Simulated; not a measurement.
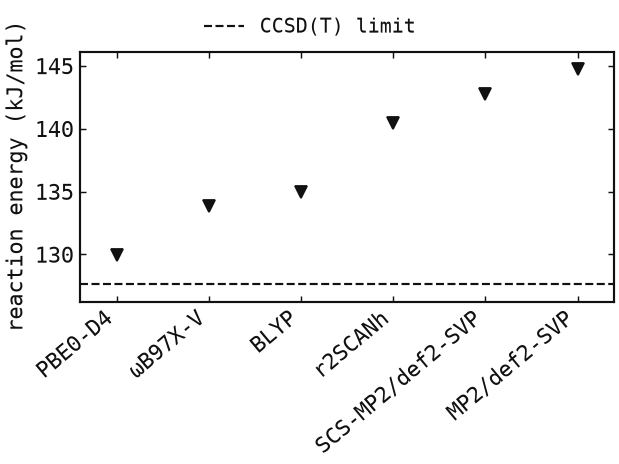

Electronic reaction energy of BSiH₄OF (OB(F)[SiH3]) + H₂ ([H][H]) → BSiH₅O (OB[SiH3]) + HF (F) (SMILES in brackets) at several levels (functionals in def2-TZVPP unless a basis is named), isolated molecules at PBE0-D4 triple-zeta geometries, minima by their frequencies, no zero-point or thermal terms. The line is frozen-core CCSD(T) at the basis limit (MP2 extrapolated from triple and quadruple zeta, plus CCSD(T) less MP2 in a smaller set). No dispersion term is added to BLYP and r2SCANh. The distance of SCS-MP2/def2-SVP and MP2/def2-SVP to the limit includes basis error.

Q: What do zero-point energy and temperature add?

A: Zero-point change 12.6 kJ/mol; at 298.15 K and 1 bar the CCSD(T) limit plus thermal terms gives an enthalpy of reaction of 138.7 and a free energy of 131.9 kJ/mol (harmonic PBE0-D4 modes, ideal gas).

Q: Give the values.

A:
| level | kJ/mol | less CCSD(T) limit |
| --- | --- | --- |
| PBE0-D4 | 130.0 | 2.4 |
| ωB97X-V | 133.8 | 6.2 |
| BLYP | 135.0 | 7.4 |
| r2SCANh | 140.4 | 12.8 |
| SCS-MP2/def2-SVP | 142.8 | 15.1 |
| MP2/def2-SVP | 144.8 | 17.1 |
| CCSD(T) limit | 127.6 | 0.0 |
